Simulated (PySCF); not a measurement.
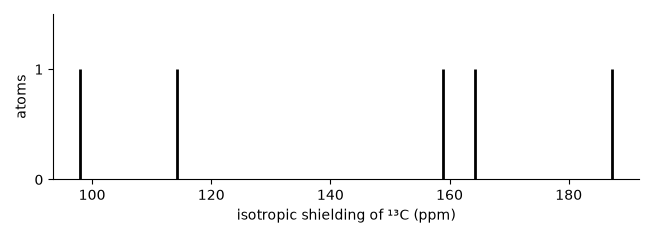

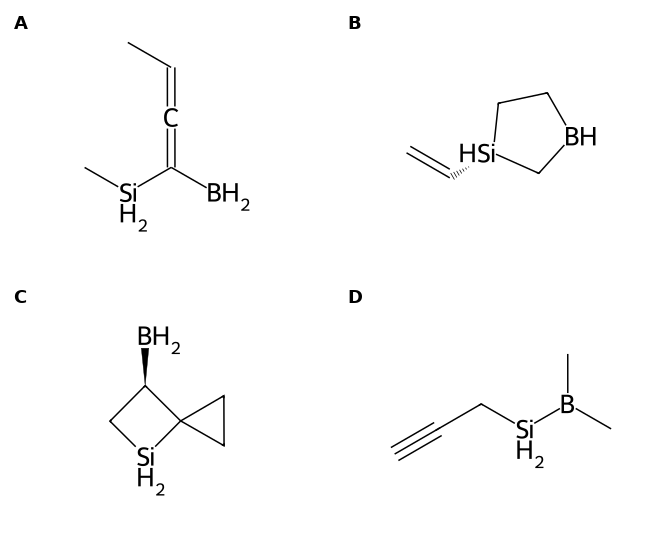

The sticks are computed shieldings of one of the molecules, for one fixed geometry (GFN2-xTB) with near-equal lines merged to their mean. Low shielding means a high chemical shift. Method: GIAO PBE0/pcSseg-1 NMR shielding, non-relativistic, gas phase (PySCF 2.14.0).

Question: Match the spectrum to a structure.

Answer: D, `C#CC[SiH2]B(C)C`. Its 5 C atoms give lines at 97.9, 114.3, 158.9, 164.2, 187.3 ppm.

The geometry is semi-empirical. Around B, Si such bond lengths and angles can be off by a tenth of an ångström or more and by several degrees, and values that hang on the shape move with them.

Cost: 4 timed runs behind this (PBE0/pcSseg-1 NMR shielding; inputs of 18 atoms) needed 20 to 21 s of wall time each, on one thread of Arm Neoverse V2. The hosts were shared, so the times are rough.
